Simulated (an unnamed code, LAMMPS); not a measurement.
# Liquid (K,Li)2CO3 at 900 K (180 atoms): from LDA to hybrid functionals, part 4 of 4

What does exact exchange change in liquid (K,Li)2CO3 at 900 K (180 atoms)?

unnamed code; Kohn-Sham DFT, PBE, PAW (set soft_2), plane waves.

The cell: 30 C, 90 O, 23 K and 37 Li. The starting topology of bonds comes from the classical model. The Brillouin zone is sampled at Γ only, in a cell whose shortest periodic width is 14 Å.

So far. Step 9 (Functional B3LYP): Forces differ from the reference by 327 meV/Å r.m.s., 14 % of their size; the pressure by -2.0 GPa and the gap by +2.0 eV. It took 2.1 min and 20 cycles; the reference's time can't be set against it, since the two runs asked for unlike analyses. Step 10 (Changed: crystal.symmetry.detect = false): Forces differ from the reference by 0.001 meV/Å r.m.s., 0 % of their size.

## (12) What the reference run shows

With the settings judged, the reference run is read for its physics.

Neighbours are counted within 2.58 Å (O-Li), 1.73 Å (O-C), 3.23 Å (O-K).

Length of the force by element and coordination:

```
element  coordination  atoms  mean length of the force (eV/Å)  spread   least    most
      C           all     30                             5.10    1.85    2.34    9.77
      K           all     23                            0.534   0.232  0.0797    1.13
      K             3      2                            0.379  0.0669   0.312   0.446
      K             4      2                            0.680   0.281   0.399   0.961
      K             5      6                            0.608   0.236   0.480    1.13
      K             6     12                            0.536   0.184   0.117   0.798
      K             7      1                           0.0797       0  0.0797  0.0797
     Li           all     37                            0.713   0.283   0.168    1.34
     Li             2      1                            0.656       0   0.656   0.656
     Li             3      3                            0.866   0.291   0.464    1.15
     Li             4     14                            0.669    0.25   0.173    1.06
     Li             5     18                            0.755   0.280   0.224    1.34
     Li             6      1                            0.168       0   0.168   0.168
      O           all     90                             4.10    2.76    0.28    14.6
      O             2      3                             2.99   0.945    1.70    3.94
      O             3     13                             3.01    1.47   0.651    5.81
      O             4     41                             4.21    2.83   0.796    14.6
      O             5     31                             4.39    3.03    0.28    13.2
      O             6      2                             6.37    1.94    4.43    8.31
```

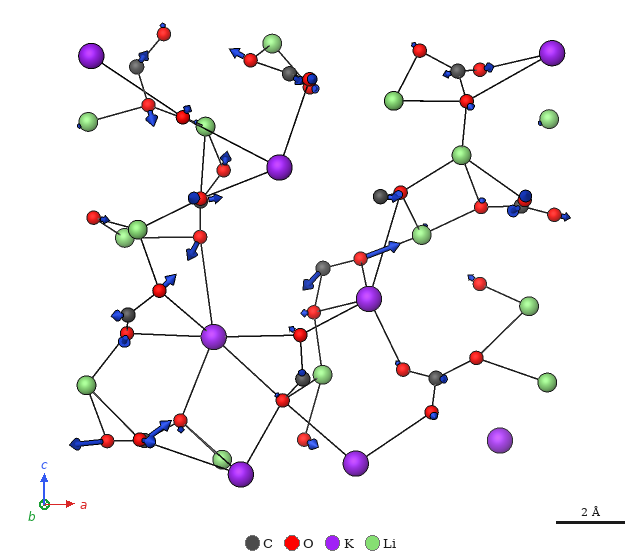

Forces as arrows; the longest in the cell is 14.6 eV/Å. Drawn is a slice 4 Å thick, seen along the normal of the ac plane. Bonds to atoms that aren't drawn are left out.

Löwdin charges by element and coordination (they lack the spilled electrons, 0.051 e an atom on average):

```
element  coordination  atoms  mean charge (e)  spread   least    most
      C           all     30            0.648  0.0195   0.593   0.684
      K           all     23            0.847  0.0148   0.821   0.885
      K             3      2            0.862  0.0037   0.858   0.865
      K             4      2            0.847  0.0018   0.845   0.849
      K             5      6            0.857  0.0134   0.845   0.885
      K             6     12            0.841  0.0133   0.821   0.871
      K             7      1            0.827       0   0.827   0.827
     Li           all     37            0.773  0.0153   0.751   0.812
     Li             2      1            0.791       0   0.791   0.791
     Li             3      3            0.793  0.0146   0.776   0.812
     Li             4     14            0.777  0.0141   0.758   0.800
     Li             5     18            0.766  0.0119   0.751   0.787
     Li             6      1            0.780       0   0.780   0.780
      O           all     90           -0.649  0.0422  -0.744  -0.545
      O             2      3           -0.611   0.045  -0.674  -0.576
      O             3     13           -0.651  0.0149  -0.680  -0.630
      O             4     41           -0.650  0.0478  -0.744  -0.545
      O             5     31           -0.650  0.0414  -0.727  -0.554
      O             6      2           -0.646  0.0095  -0.655  -0.636
```

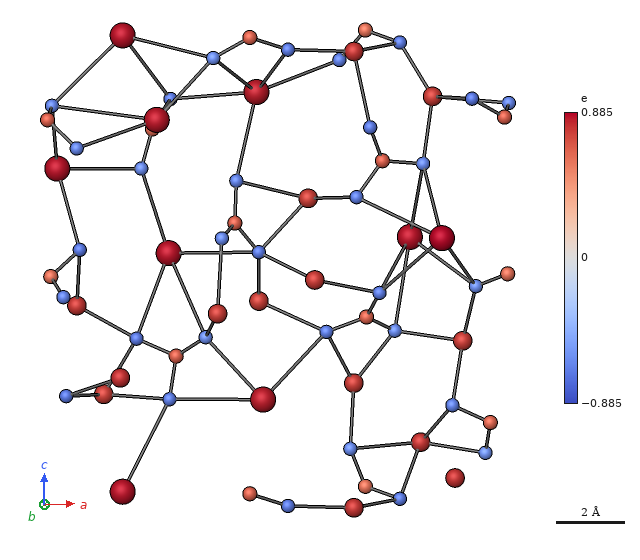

Atoms coloured by Löwdin charge. Drawn is a slice 4 Å thick, seen along the normal of the ac plane. Bonds to atoms that aren't drawn are left out.

Density of states as counts of states in windows of 1 eV (from the Fermi level), total and the larger projections:

```
from (eV)  to (eV)  total    O p   C p   O s   K p
      -14      -13   90.7    0.9   0.2   0.1  89.1
      -13      -12   24.5    0.4   0.1   0.0  23.9
      -12      -11    0.7    0.0   0.0   0.0   0.7
      -11      -10    0.0    0.0   0.0   0.0   0.0
      -10       -9    4.7    2.6   0.1   1.2   0.0
       -9       -8   53.1   29.9   2.1  13.5   0.4
       -8       -7   74.7   46.2  16.6   8.5   0.4
       -7       -6  105.3   67.6  21.3  12.9   0.5
       -6       -5    2.3    1.5   0.4   0.3   0.0
       -5       -4    3.9    3.7   0.0   0.0   0.0
       -4       -3   77.9   73.6   0.3   0.3   0.1
       -3       -2  138.3  133.0   0.5   0.4   0.3
       -2       -1   43.6   42.5   0.1   0.1   0.1
       -1        0   35.0   34.3   0.0   0.1   0.0
        0        1    1.2    1.2   0.0   0.0   0.0
        1        2    0.0    0.0   0.0   0.0   0.0
        2        3   10.0    1.9   1.7   0.7   0.0
        3        4   30.2    7.0   7.0   1.3   0.1
        4        5   49.1   10.6  11.5   1.3   0.1
```

The curve was stored every 0.10 eV, coarse against its broadening of 0.08 eV, so these counts are rough.

With fixed occupations the program's Fermi level is the highest filled level; weight inside the gap is the broadening of levels at its edges.

Between -26 and -14 eV lie 202 more states.

The stored curve holds about 858 of the 978 electrons; the rest, give or take the few that broadening carries across the Fermi level, lie in deeper levels below its range.

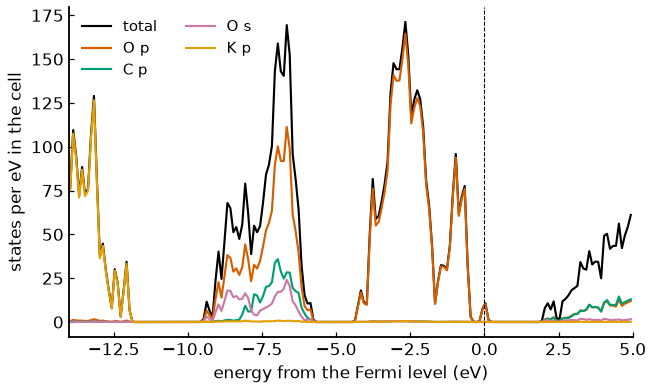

Total and projected density of states, with the broadening of the input.

The levels nearest the highest filled one (over half full), pooled over k-points and spins:

```
level less the highest filled one (eV)  occupation
                                -0.689           2
                                -0.660           2
                                -0.658           2
                                -0.618           2
                                -0.585           2
                                     0           2
                                  2.10           0
                                  2.31           0
                                  2.66           0
                                  2.81           0
                                  2.94           0
                                  3.03           0
```

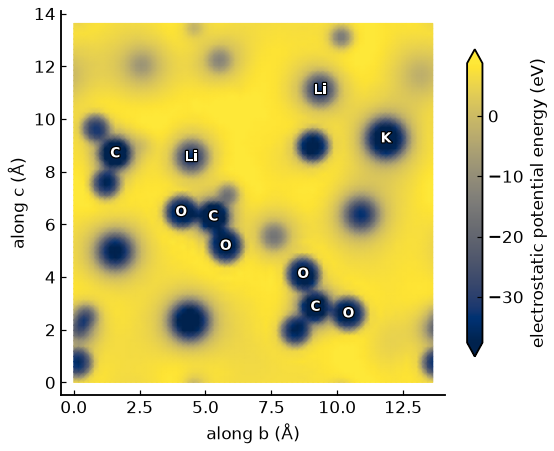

Electrostatic potential energy in the bc plane at fractional x = 0.244, with atoms of C and O and K and Li within 0.2 Å of it. With pseudopotentials it is smooth inside the atoms' cores, unlike the true potential. The map starts off the cell's origin, so that atoms lie inside it.

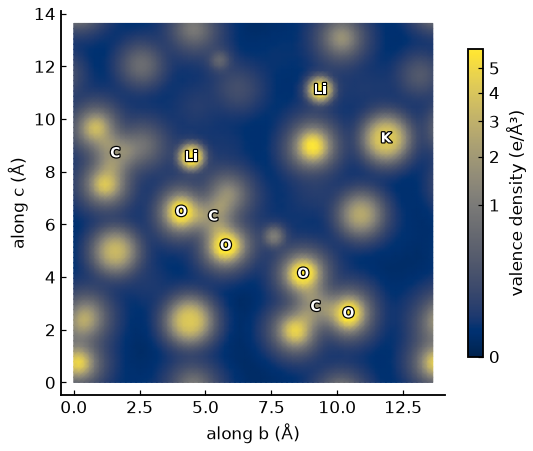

Valence density in the bc plane at fractional x = 0.244, with atoms of C and O and K and Li within 0.2 Å of it. It is the smooth field of the valence electrons, not physical close to the nuclei. The map starts off the cell's origin, so that atoms lie inside it. The colour scale is stretched toward low values.

Mean Löwdin charges: C +0.65, K +0.85, Li +0.77, O -0.65 e (they miss 0.93 % of the electrons, so they add up to more than the cell's charge).

## (13) Structure statistics

These statistics describe the geometry on which the runs were made.

Density 1.94 g/cm³, 14.06 Å³ an atom.

g(r), total and by pair (bins of 0.2 Å):

```
r (Å)  total   O-O  O-Li    O-C   O-K  Li-Li  Li-C
 1.10   0.23  0.00  0.00   1.35  0.00   0.00  0.00
 1.30   3.21  0.00  0.00  19.25  0.00   0.00  0.00
 1.50   0.03  0.00  0.00   0.18  0.00   0.00  0.00
 1.70   0.00  0.00  0.00   0.00  0.00   0.00  0.00
 1.90   0.48  0.33  1.96   0.00  0.00   0.00  0.00
 2.10   1.81  2.31  5.77   0.00  0.00   0.00  0.57
 2.30   1.05  2.04  1.90   0.00  0.09   0.54  1.65
 2.50   0.67  0.04  1.28   0.00  0.84   0.48  3.79
 2.70   0.72  0.23  0.53   0.05  2.61   1.00  2.12
 2.90   0.88  0.47  0.40   0.04  2.67   2.10  2.21
 3.10   0.95  1.09  0.73   0.12  1.16   1.50  1.99
 3.30   1.02  1.11  0.61   0.58  1.23   0.94  1.79
 3.50   1.11  1.08  1.16   0.72  1.11   1.56  0.97
 3.70   1.03  1.07  1.05   1.09  0.78   1.19  0.54
 3.90   1.15  0.93  1.25   1.64  0.86   1.67  0.24
 4.10   0.98  0.83  0.80   1.73  0.79   0.70  0.49
 4.30   0.99  0.98  0.90   1.24  1.04   0.55  0.44
 4.50   1.01  1.10  0.80   1.31  0.96   0.73  0.45
 4.70   1.02  1.00  0.88   1.20  1.19   0.93  0.37
 4.90   0.90  1.12  0.94   0.87  0.77   0.68  0.53
 5.10   1.06  1.25  0.93   1.23  0.97   1.19  0.84
 5.30   1.04  1.30  1.03   1.01  0.99   1.00  1.12
 5.50   1.00  1.12  0.81   1.00  0.92   1.31  1.14
 5.70   0.96  0.90  0.79   1.06  0.76   0.91  1.34
 5.90   0.96  0.87  1.02   0.98  1.04   0.55  1.41
 6.10   0.99  0.88  1.15   0.95  0.94   0.75  1.19
 6.30   0.99  0.80  1.00   0.97  1.25   0.74  1.12
 6.50   0.97  0.92  1.15   0.76  0.96   1.01  1.12
```

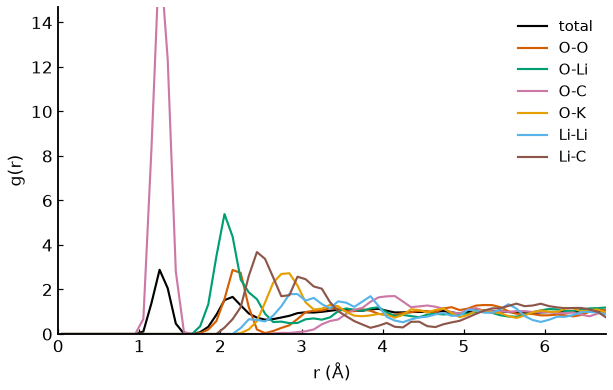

Pair distribution functions, lightly smoothed, with peaks cut at 14.

Bonds by pair of elements; cutoffs follow the first minimum of g(r), held within bounds set by covalent radii, and pairs that aren't listed don't count as bonded:

```
pair A-B  cutoff (Å)  bonds  mean length (Å)  spread (Å)  shortest (Å)  B about A  A about B
    O-Li        2.58    163             2.16       0.176          1.84       1.81       4.41
     O-C        1.73     90             1.27        0.05          1.15          1          3
     O-K        3.23    123             2.84       0.196          2.37       1.37       5.35
```

How many atoms have how many bonded neighbours:

```
element  mean  2   3   4   5   6  7
      C     3  0  30   0   0   0  0
      K  5.35  0   2   2   6  12  1
     Li  4.41  1   3  14  18   1  0
      O  4.18  3  13  41  31   2  0
```

First main peaks of g(r), for some of the pairs, lie near 2.2 Å (O-O), 2.1 Å (O-Li), 1.3 Å (O-C), 2.8 Å (O-K), 2.9 Å (Li-Li) and 2.5 Å (Li-C). With the cutoffs above, all C atoms have 3, 52 % of K atoms have 6, 49 % of Li atoms have 5 and 46 % of O atoms have 4 bonded neighbours.

A closer look about K131, which has 3 bonded neighbours where the commonest count for K is 6: 16 atoms, nearest first, numbered in the order of the input, with positions taken from that point.

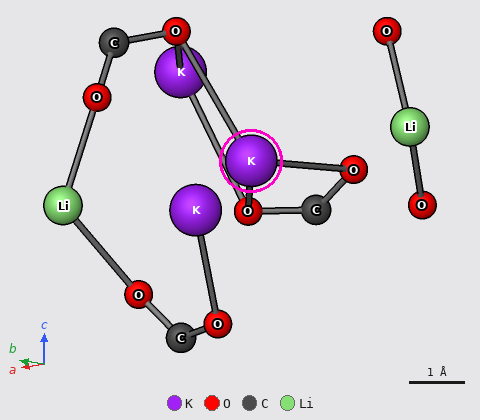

The atoms of the table, within 4.0 Å (arrows a, b, c point along x, y, z); some may hide others; the central atom is ringed.

```
 atom      x      y      z  distance (Å)  bonds  Löwdin charge (e)     Fx     Fy  Fz (eV/Å)
 K131   0.00   0.00   0.00          0.00      3               0.86  -0.13  -0.26      -0.11
  O88   0.47   1.44   2.30          2.75      3              -0.64  -0.43   2.82      -1.16
 O108   0.22  -2.77   0.17          2.78      4              -0.65  -1.05  -0.23       1.06
 O107   2.07  -1.84  -0.49          2.81      4              -0.65   3.23   2.46       0.53
 C105   1.34  -2.86  -0.43          3.19      3               0.63  -2.73   1.09      -0.87
 O119   1.13   1.77  -2.55          3.30      2              -0.58   1.80   1.97       2.90
  C85   0.77   2.72   1.98          3.45      3               0.66   1.81  -2.50      -1.43
  O74  -2.94  -1.55  -1.00          3.47      3              -0.68   1.74   2.44      -0.66
 K125   2.73  -0.77   2.06          3.51      3               0.87  -0.29   0.02      -0.34
  O86   0.53   3.36   0.87          3.51      3              -0.66  -2.25  -0.89      -0.95
 C117   0.31   1.47  -3.41          3.73      3               0.68   0.81  -2.12      -0.57
   O6  -3.04  -0.58   2.11          3.75      3              -0.63   3.12  -4.15      -1.45
 O120  -0.92   1.69  -3.33          3.85      5              -0.73  -4.04   1.23       0.23
 K121  -1.81   3.07  -1.47          3.85      4               0.85  -0.31   0.50       0.76
Li148   1.22   3.58  -1.08          3.93      4               0.77   0.62  -0.59       0.01
Li180  -3.97  -0.29   0.19          3.98      5               0.76   0.03   0.18      -0.68
```

The column of bonds counts only the pairs O-Li within 2.58 Å, O-C within 1.73 Å, O-K within 3.23 Å; other neighbours, such as metal atoms beside each other in a compound, aren't counted, and periodic images can show an atom twice.

## (14) Outcome

```yaml
free_energy_per_atom: -564.4628 eV/atom
pressure: 5.78 GPa
r_m_s_force_component: 2.401 eV/Å
spacing_of_highest_filled_and_lowest_empty_level: 2.097 eV
wall_time_of_the_8_dft_runs: 7.5 min
```

What this shows: In order of size, the gap is 1.93 eV (LDA), 2.08 eV (PBEsol), 2.10 eV (PBE), 2.58 eV (r2SCAN), 3.80 eV (HSE06), 4.08 eV (B3LYP) and 4.57 eV (PBE0). Among the changes of functional, dispersion, potentials or spin set against this reference, functional PBE0 moves the forces most, by 427 meV/Å r.m.s. (18 %). The gap changes by +1.70 eV with HSE06.

Filled and empty levels are parted by 2.10 eV (at Γ alone); a semilocal functional tends to put such gaps too low. In a disordered cell it changes from sample to sample and from frame to frame. With the cutoffs above, all C atoms have 3, 52 % of K atoms have 6, 49 % of Li atoms have 5 and 46 % of O atoms have 4 bonded neighbours.

What to keep in mind: The force components of 2.4 eV/Å r.m.s. reflect the temperature of the frame as well as the gap between the generating potential and DFT. The pressure of 5.8 GPa is that of one thermal frame, in which the classical model's bond lengths enter as well as the volume, without the kinetic term.

Measured cost of this study's runs, whether or not they are used above (K23Li37C30O90, 180 atoms):

| program | run | level | k-mesh | cutoff | hardware | runs | wall time |
| --- | --- | --- | --- | --- | --- | --- | --- |
| unnamed code | SCF and DOS | PBE | 1×1×1 | 420 eV | 1 × NVIDIA H100 80GB HBM3 with 6 threads of AMD EPYC 7R13 (Zen 3), shared host | 2 | 5.3 to 6.3 s each |
| unnamed code | SCF and DOS | HSE06 | 1×1×1 | 420 eV | 1 × NVIDIA H100 80GB HBM3 with 6 threads of AMD EPYC 7R13 (Zen 3), shared host | 1 | 2.4 min |
| unnamed code | SCF and DOS | r2SCAN | 1×1×1 | 500 eV | 1 × NVIDIA H100 80GB HBM3 with 6 threads of AMD EPYC 7R13 (Zen 3), shared host | 1 | 9.6 s |
| unnamed code | SCF and DOS | LDA | 1×1×1 | 420 eV | 1 × NVIDIA H100 80GB HBM3 with 6 threads of AMD EPYC 7R13 (Zen 3), shared host | 1 | 6.2 s |
| unnamed code | SCF and DOS | PBE0 | 1×1×1 | 420 eV | 1 × NVIDIA H100 80GB HBM3 with 6 threads of AMD EPYC 7R13 (Zen 3), shared host | 1 | 2.5 min |
| unnamed code | SCF and DOS | PBEsol | 1×1×1 | 420 eV | 1 × NVIDIA H100 80GB HBM3 with 6 threads of AMD EPYC 7R13 (Zen 3), shared host | 1 | 4.5 s |
| unnamed code | SCF and DOS | B3LYP | 1×1×1 | 420 eV | 1 × NVIDIA H100 80GB HBM3 with 6 threads of AMD EPYC 7R13 (Zen 3), shared host | 1 | 2.1 min |

[Logs are printed without paths, hosts, clocks, repeated set-up lines and the standing remarks that a program may print on its own settings, such as how far it seeks lower states.]

[Hosts, paths, dates, database ids (printed as entryN), source tags and the programs' standing remarks are cut or masked in the printed files.]
